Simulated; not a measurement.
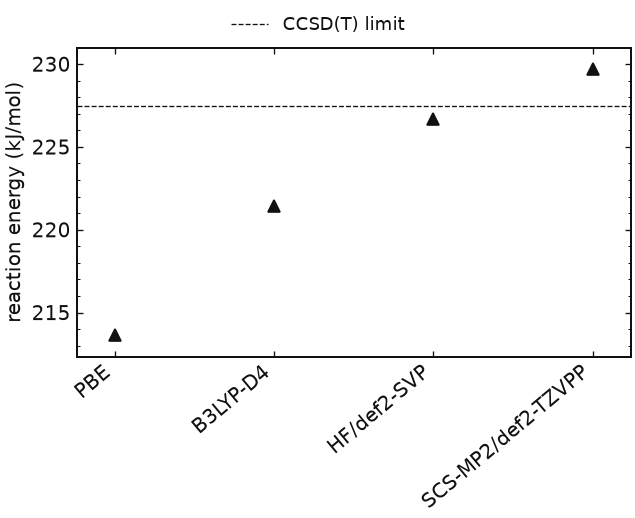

Electronic reaction energy of CH₈B₂N₂ (CBNBN) + C₂H₇B (CBC) → C₂H₈B₂ (CBBC) + CH₇BN₂ (CNBN) (SMILES in brackets) at several levels (functionals in def2-TZVPP unless a basis is named), isolated molecules at PBE0-D4 triple-zeta geometries, minima by their frequencies, no zero-point or thermal terms. The line is frozen-core CCSD(T) at the basis limit (MP2 extrapolated from triple and quadruple zeta, plus CCSD(T) less MP2 in a smaller set). No dispersion term is added to PBE. The distance of HF/def2-SVP and SCS-MP2/def2-TZVPP to the limit includes basis error.

**What range do the values span, the line included?**

From 213.6 kJ/mol (PBE) to 229.7 kJ/mol (SCS-MP2/def2-TZVPP).

**What do zero-point energy and temperature add?**

Zero-point change −2.4 kJ/mol; at 298.15 K and 1 bar the CCSD(T) limit plus thermal terms gives an enthalpy of reaction of 226.4 and a free energy of 222.8 kJ/mol (harmonic PBE0-D4 modes, ideal gas).

Known limits of this run: one conformer of each flexible molecule.
